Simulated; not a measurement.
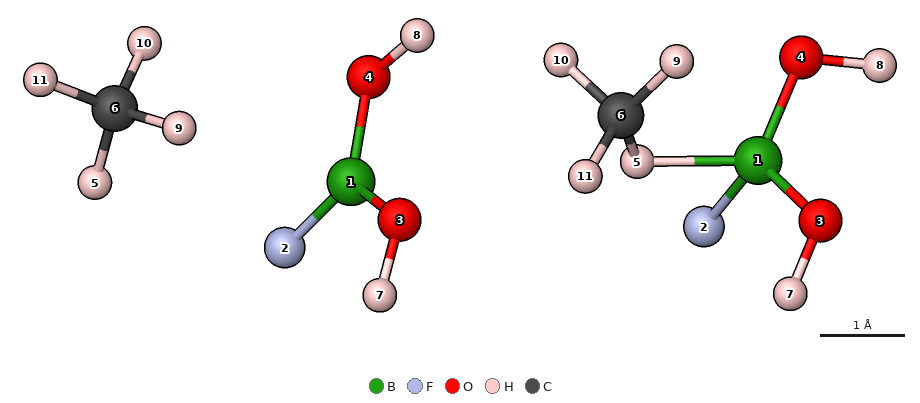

Two geometries of CH6BFO2 (started from a transition state, displaced along its imaginary mode), drawn at one scale. One is the start of a relaxation, the other its converged end. A ball-and-stick model, seen at a tilt.

Level of theory: RKS PBE0-D4/def2-TZVP. (force threshold 0.005 eV/Å; at most 200 steps)

### Which one is relaxed?

The left one is the relaxed one. The atom that moves furthest after the best rigid fit is H11 (1.55 Å). Largest moves by element: H 1.55 Å, B 0.83 Å, O 0.66 Å, C 0.62 Å, F 0.58 Å. Near-neighbour distances that change, for instance: B1–H5 1.452 → 3.261 Å, B1–C6 1.961 → 3.403 Å, B1–F2 1.425 → 1.333 Å, H5–C6 1.041 → 1.090 Å. Bonds break: B1–H5 (1.45 → 3.26 Å). Bond angles that change, for instance: H5–C6–H9 130.1° → 109.7°, H5–C6–H10 96.3° → 109.3°, H5–C6–H11 103.1° → 109.4°. Over 63 accepted moves (71 points after the start) the energy falls by 203.7 kJ/mol. The largest force component goes from 3.9 to 0.0011 eV/Å. The line search rejected the trial steps at points 7, 23, 25, 26, 29, 34, 54, 56 of the run, counted from 0. The forces were under the threshold at step 27 (counted from 0), but the run went on from there.

The PBE0-D4/def2-TZVP run behind this (11 atoms in its input) took 2.2 min of wall time on 4 threads (processor not recorded). The program was a development build.
